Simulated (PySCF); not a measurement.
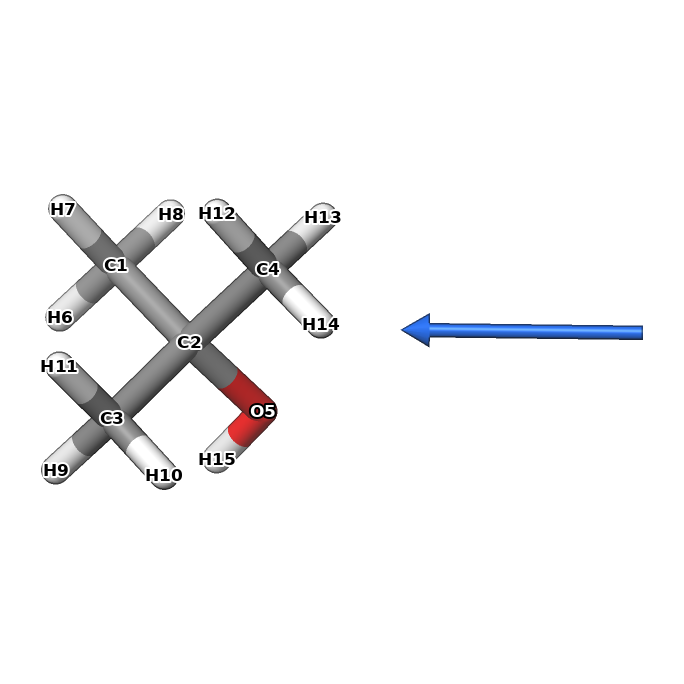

The arrow beside the molecule shows the direction of the dipole moment, from the negative to the positive end (its length means nothing). The geometry was computed by an optimisation with GFN2-xTB. No frequency run is at hand to confirm it as a minimum. Properties computed with PBE0/pcSseg-1, gas phase (PySCF 2.14.0).

> Estimate the dipole moment.

1.55 D; it points from the side of H13, H14 to the side of H6, H7, H9, H11 (the outermost atoms at the two ends).

Run time: the PBE0/pcSseg-1 NMR shielding run behind this (15 atoms in its input) needed 11 s of wall time on one thread (processor not recorded).
